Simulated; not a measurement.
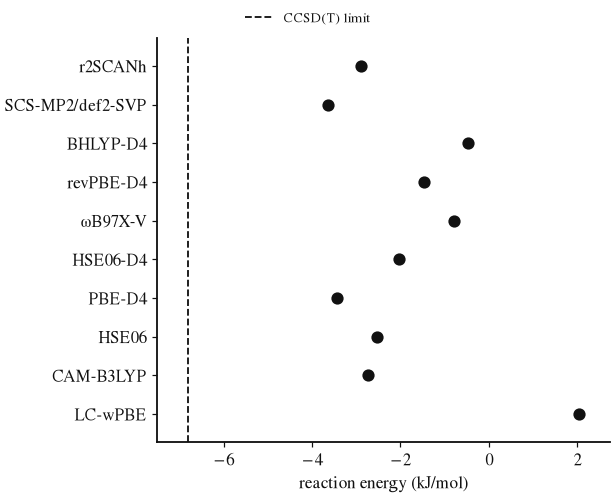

Electronic reaction energy of CH₃CdFO (C[O][Cd][F]) + SiH₃SOF (O[SiH](F)S) → CH₄CdO₂ (C[O][Cd][OH]) + SiH₂SF₂ (F[SiH](F)S) (SMILES in brackets) at several levels (functionals in def2-TZVPP unless a basis is named), isolated molecules at PBE0-D4 triple-zeta geometries, minima by their frequencies, no zero-point or thermal terms. The line is frozen-core CCSD(T) at the basis limit (MP2 extrapolated from triple and quadruple zeta, plus CCSD(T) less MP2 in a smaller set). No dispersion term is added to r2SCANh, HSE06, CAM-B3LYP and LC-wPBE. The distance of SCS-MP2/def2-SVP to the limit includes basis error. Core potentials past Kr.

Q: What do zero-point energy and temperature add?

A: Zero-point change −1.7 kJ/mol; at 298.15 K and 1 bar the CCSD(T) limit plus thermal terms gives an enthalpy of reaction of −7.6 and a free energy of −10.6 kJ/mol (harmonic PBE0-D4 modes, ideal gas).

Q: Which level comes closest to the line (CCSD(T) limit), and which misses most?

A: Closest SCS-MP2/def2-SVP (−3.7 kJ/mol), against −6.8 kJ/mol; farthest LC-wPBE (2.0 kJ/mol).

Caveats: outer-core shells are correlated without core-valence functions, which makes the correlated values less sure; one conformer of each flexible molecule.
